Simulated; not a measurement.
# Br$_{2}$H$_{4}$N$_{2}$Si: what the fields show

Input file:

```
crystal:
  periodic: [false, false, false]
  atoms:
    - {symbol: Br, position_ang: [2.496173, -0.314565, 0.285841]}
    - {symbol: Br, position_ang: [0.013671, -1.691924, -1.876786]}
    - {symbol: N, position_ang: [-0.295747, 1.228235, -0.785947]}
    - {symbol: "N", position_ang: [-0.460224, -0.616752, 1.276502]}
    - {symbol: Si, position_ang: [0.312932, -0.248118, -0.195085]}
    - {symbol: H, position_ang: [-0.208838, 1.457205, -1.769074]}
    - {symbol: H, position_ang: [-0.266104, 2.050574, -0.192617]}
    - {symbol: H, position_ang: [-0.029787, -1.260442, 1.929896]}
    - {symbol: H, position_ang: [-1.473576, -0.650513, 1.310168]}
basis:
  gaussian:
    orbitals: def2-SVPD
hamiltonian:
  xc: {name: PBE0}
output:
  forces: true
  orbitals: {seedname: orbitals}
```

Run with:

```sh
dft run input.yaml --threads 2 --pin off --max-ram 6090MiB --events-out events.jsonl --progress --plain --runs-dir runs
```

Geometry: PBE0-D4/def2-SVP.

Level of theory: isolated molecule in a Gaussian basis; Kohn-Sham density functional theory, functional PBE0.

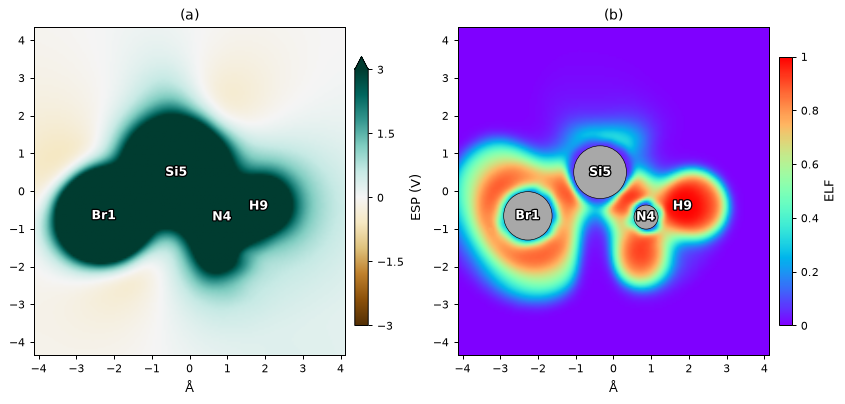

Figure 1. (a) electrostatic potential; (b) ELF on the plane of atoms Br1, Si5 and N4. Grey discs cover the atomic cores in the ELF map.

> Read the bonding off the picture.

Atoms in the plane: Br, N, Si and H. Si–N (1.70 Å): the ELF peaks at about 0.90 between the atoms; a shared but strongly polarised pair. Si–Br (2.24 Å): the ELF peaks at about 0.90 between the atoms: a polar covalent bond. N–H (1.01 Å): the ELF climbs to about 1 towards the hydrogen, as it does in any bond to H (an ordinary covalent bond to hydrogen). The ELF also peaks beside Br1, away from the bonds: lone-pair regions. In this plane, outside the dense part of the molecule, the potential is most negative (−0.6 V) near Br1.

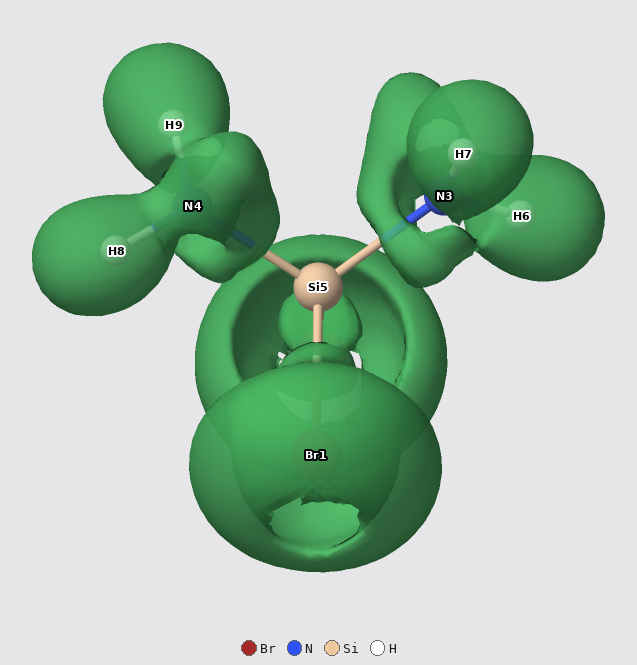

Figure 2. Isosurface of the electron localisation function at 0.8 (green), seen at a tilt. Only the valence region is drawn (cores and ρ < 0.01 e/Å³ removed).

> Where are the electrons localised?

At this value the surface marks out two regions between bonded Br–Si atoms (shared pairs), two rings or bowls of non-bonding electrons around Br and two joined regions spread over several atoms (H, N), in which their bonds and any lone pairs are merged.

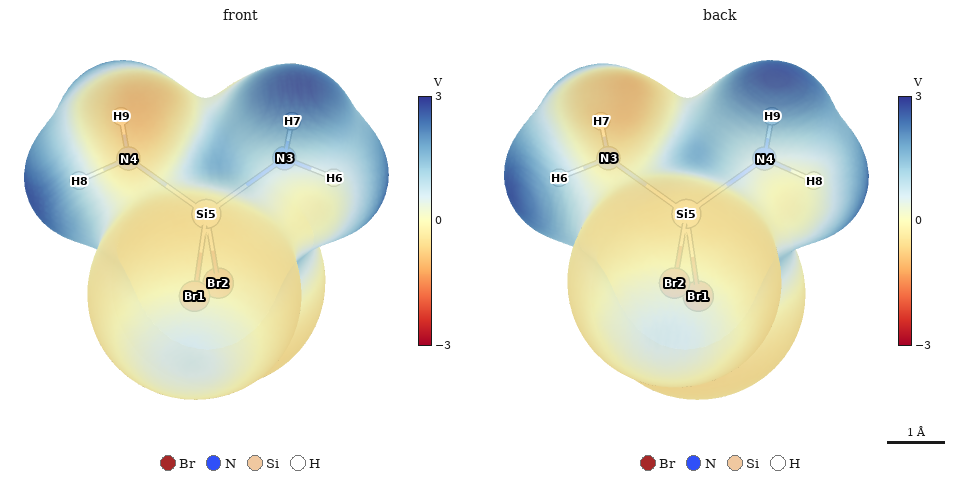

Figure 3. The electrostatic potential painted on the density surface at 0.004 e/bohr³, seen from the front and from behind; red is negative and blue positive.

> Which sites attract a positive test charge, and which a negative one?

A positive charge is drawn to the negative regions and a negative charge to the positive ones. The most negative region (about −0.9 V, or −21 kcal/mol for a unit charge) lies over N3 and N4, the most positive (about +2.7 V, or +62 kcal/mol for a unit charge) over H6, H7, H8 and H9. Br1 shows a σ-hole: about +0.7 V, or +16 kcal/mol for a unit charge at the tip opposite its bond, against about −0.5 V, or −12 kcal/mol for a unit charge on its flanks. Br2 shows a σ-hole: about +0.7 V, or +16 kcal/mol for a unit charge at the tip opposite its bond, against about −0.5 V, or −12 kcal/mol for a unit charge on its flanks.

Cost: the run behind this (9 atoms in its input) needed 3.6 s (wall time) on 2 threads of AMD EPYC 9R45 (Zen 5). The host was shared, and the program was a development build.
